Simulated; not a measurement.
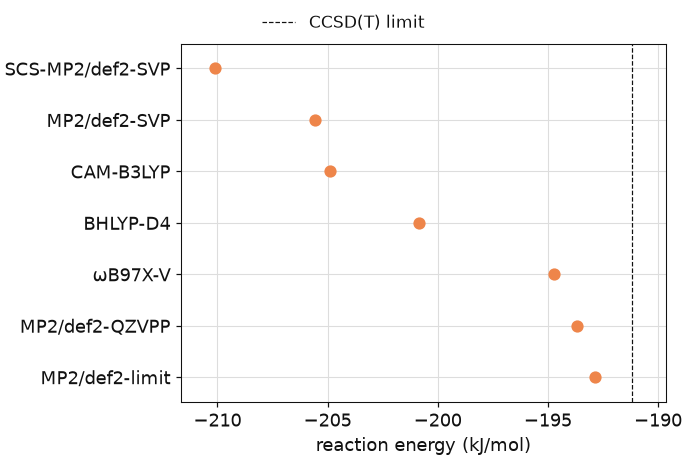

Electronic reaction energy of CH₆AlClSi ([CH3][AlH][SiH2]Cl) + HF (F) → AlSiH₃ClF ([F][AlH][SiH2]Cl) + CH₄ (C) (SMILES in brackets) at several levels (functionals in def2-TZVPP unless a basis is named), isolated molecules at PBE0-D4 triple-zeta geometries, minima by their frequencies, no zero-point or thermal terms. The line is frozen-core CCSD(T) at the basis limit (MP2 extrapolated from triple and quadruple zeta, plus CCSD(T) less MP2 in a smaller set). No dispersion term is added to CAM-B3LYP. The distance of SCS-MP2/def2-SVP, MP2/def2-SVP and MP2/def2-QZVPP to the limit includes basis error.

### What range do the values span, the line included?

From −210.1 kJ/mol (SCS-MP2/def2-SVP) to −191.2 kJ/mol (CCSD(T) limit).

### What do zero-point energy and temperature add?

Zero-point change 7.0 kJ/mol; at 298.15 K and 1 bar the CCSD(T) limit plus thermal terms gives an enthalpy of reaction of −186.4 and a free energy of −181.1 kJ/mol (harmonic PBE0-D4 modes, ideal gas).

Note: one conformer of each flexible molecule.
